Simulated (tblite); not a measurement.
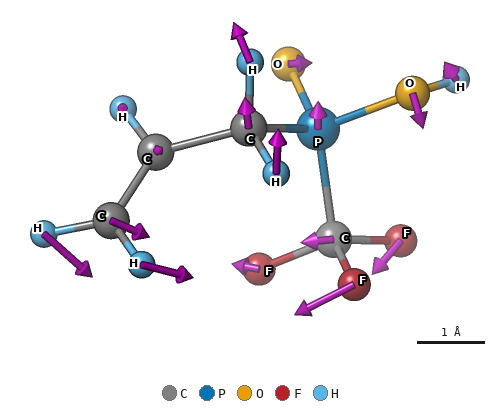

A relaxation of C₄H₆F₃O₂P. The starting structure is drawn; purple arrows show the displacements, 3 times their true length. The two geometries are superimposed by the best rigid fit.

The picture is a ball-and-stick view, seen at a tilt.

The calculation used tblite 0.8.0, GFN2-xTB geometry optimisation, gas phase. 

Describe the change and its energy.

Answer. After 104 geometry steps the energy has fallen by 0.669 eV. The atom that moves furthest after the best rigid fit is an H atom (0.36 Å). Largest moves by element: H 0.36 Å, F 0.34 Å, C 0.24 Å, O 0.19 Å, P 0.16 Å. Among the contacts that change: C–P 1.749 → 1.894 Å, O–P 1.505 → 1.459 Å, O–P 1.639 → 1.599 Å, C–C 1.344 → 1.320 Å. Among the angles between lasting bonds that change: O–P–C 118.6° → 111.4°, C–P–O 113.2° → 120.0°, O–P–O 107.6° → 113.9°. Among other motions, groups turn about O–P by about 30°. The run took 0.76 s on 1 thread of Arm Neoverse V1, on a shared host.
